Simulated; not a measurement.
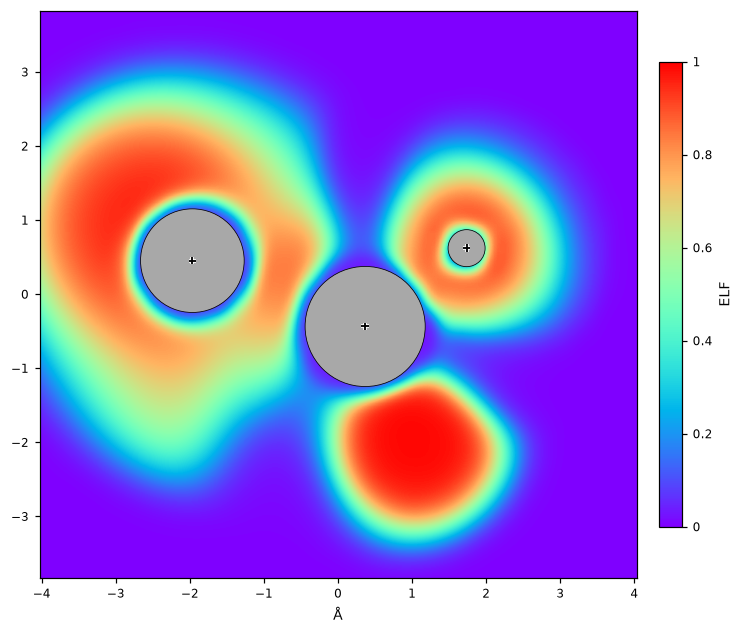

The ELF on a plane through atoms (crosses mark nuclei in the plane; grey discs cover the cores).

These are results of isolated molecule in a Gaussian basis; Kohn-Sham density functional theory, functional PBE0, not measurements.

Candidates:
A. C₄H₈FNSi
B. AlFHSi₂ (charge −1, triplet)
C. CAuLiO

Which system is this?

Candidate B: AlFHSi₂ on the plane of atoms F2, Al1 and Si4, which holds Al, F and Si. Al–F (1.73 Å): the ELF peaks at about 0.85 in the valence shell of F, 0.6 Å from its nucleus, and is about 0.35 at the midpoint. Al–Si (2.50 Å): the ELF peaks at about 0.80 in the valence shell of Si, 1.2 Å from its nucleus, and is about 0.80 at the midpoint.

Cost: 3 timed runs behind this (inputs of 4 to 15 atoms) took 3.9 to 50 s of wall time each, on 1 to 4 threads of Arm Neoverse V1 or Arm Neoverse V2. The hosts were shared, so the times are rough. The program was a development build.
